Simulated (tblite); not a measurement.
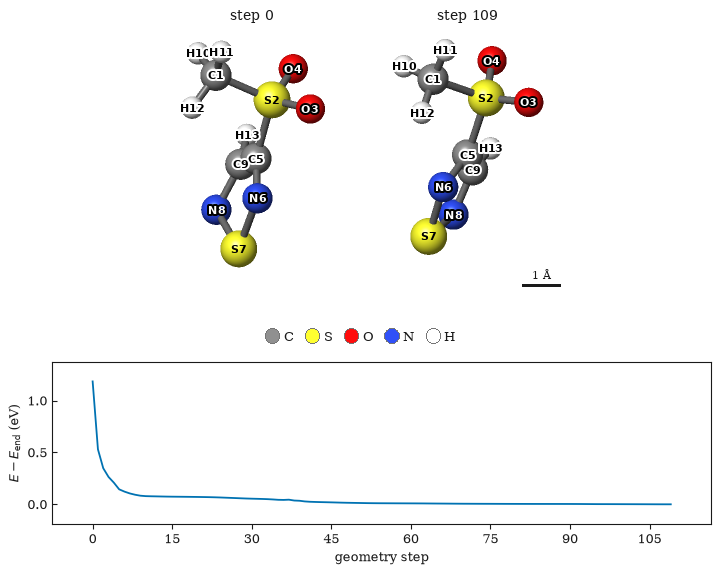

First and last geometry of a relaxation of C$_{3}$H$_{4}$N$_{2}$O$_{2}$S$_{2}$ (charge −1, multiplicity 2), with the history of the run. The picture is a ball-and-stick view, seen from a free direction.

All numbers below come from tblite, GFN2-xTB geometry optimisation, gas phase. 

Q: Read the history and describe the run.

A: It converged. The atom that moves furthest after the best rigid fit is N6 (0.86 Å). By element the largest moves are N 0.86 Å, H 0.83 Å, S 0.77 Å, O 0.53 Å, C 0.46 Å. Near-neighbour distances that change, for instance: S7–N8 1.799 → 1.691 Å, N6–S7 1.772 → 1.682 Å, C5–N6 1.272 → 1.358 Å, N8–C9 1.417 → 1.333 Å. Among the angles between lasting bonds that change: C1–S2–O3 113.5° → 106.2°, S7–N8–C9 100.6° → 106.4°, O3–S2–C5 107.9° → 113.3°. Among other motions, torsion angles change about S2–C5 by about 45°. The energy falls by 1.185 eV in 109 geometry steps. Cost: 1 s on 1 thread of Intel(R) Xeon(R) Platinum 8488C (shared host).

```json
{"step": "0", "E − E(0), eV": "0.0000"}
{"step": "1", "E − E(0), eV": "-0.6553"}
{"step": "2", "E − E(0), eV": "-0.8374"}
{"step": "3", "E − E(0), eV": "-0.9218"}
{"step": "4", "E − E(0), eV": "-0.9767"}
{"step": "5", "E − E(0), eV": "-1.0410"}
{"step": "6", "E − E(0), eV": "-1.0630"}
{"step": "7", "E − E(0), eV": "-1.0804"}
{"step": "8", "E − E(0), eV": "-1.0930"}
{"step": "9", "E − E(0), eV": "-1.1024"}
{"step": "10", "E − E(0), eV": "-1.1066"}
{"step": "15", "E − E(0), eV": "-1.1118"}
{"step": "20", "E − E(0), eV": "-1.1147"}
{"step": "26", "E − E(0), eV": "-1.1235"}
{"step": "31", "E − E(0), eV": "-1.1324"}
{"step": "36", "E − E(0), eV": "-1.1431"}
{"step": "41", "E − E(0), eV": "-1.1610"}
{"step": "46", "E − E(0), eV": "-1.1681"}
{"step": "52", "E − E(0), eV": "-1.1742"}
{"step": "57", "E − E(0), eV": "-1.1758"}
{"step": "62", "E − E(0), eV": "-1.1769"}
{"step": "67", "E − E(0), eV": "-1.1788"}
{"step": "73", "E − E(0), eV": "-1.1804"}
{"step": "78", "E − E(0), eV": "-1.1812"}
{"step": "83", "E − E(0), eV": "-1.1818"}
{"step": "88", "E − E(0), eV": "-1.1821"}
{"step": "93", "E − E(0), eV": "-1.1829"}
{"step": "99", "E − E(0), eV": "-1.1840"}
{"step": "104", "E − E(0), eV": "-1.1848"}
{"step": "109", "E − E(0), eV": "-1.1854"}
```
